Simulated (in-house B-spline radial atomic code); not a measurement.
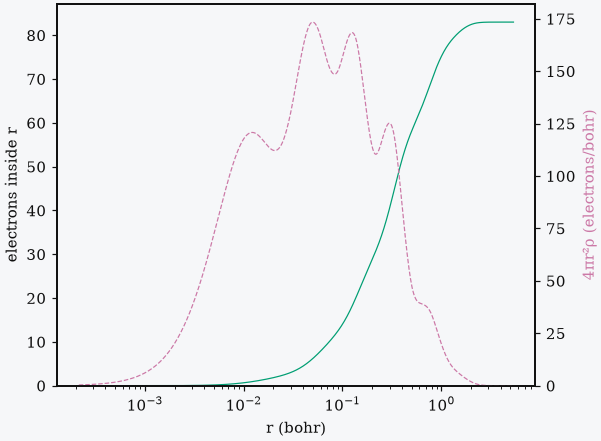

System: the neptunium ion Np¹⁰⁺, configuration [Xe] 4f14 5d10 5f1 6s2 6p2 (high spin). Level of theory: non-relativistic M06-2X, spin-polarised, spherical density, exact exchange averaged over the configuration, point nucleus, basis-set limit. Computed with an in-house B-spline radial code.

```
Z = 93
electrons = 83.0
configuration = [Xe] 4f14 5d10 5f1 6s2 6p2
hamiltonian = nr
method = m062x
spin_polarised = True
exact_exchange = averaged over the configuration
```

Launched within a batch that task.json describes:
```bash
python run_scf.py task.json out
```

The plot shows the number of electrons inside radius r (solid) and the radial density 4πr²ρ (dashed).

What does the plot show?

The count levels off at 83 electrons. Half of them lie within 0.307 bohr, 90 % within 0.979 bohr and 99 % within 1.88 bohr. The radial density has minima at 0.021, 0.083 and 0.22 bohr, where the count stands at 1.9, 11.5 and 30.7; these part the shells that the density resolves.

Timing: the run behind this took 0.5 s (wall time) on one thread (processor not recorded).
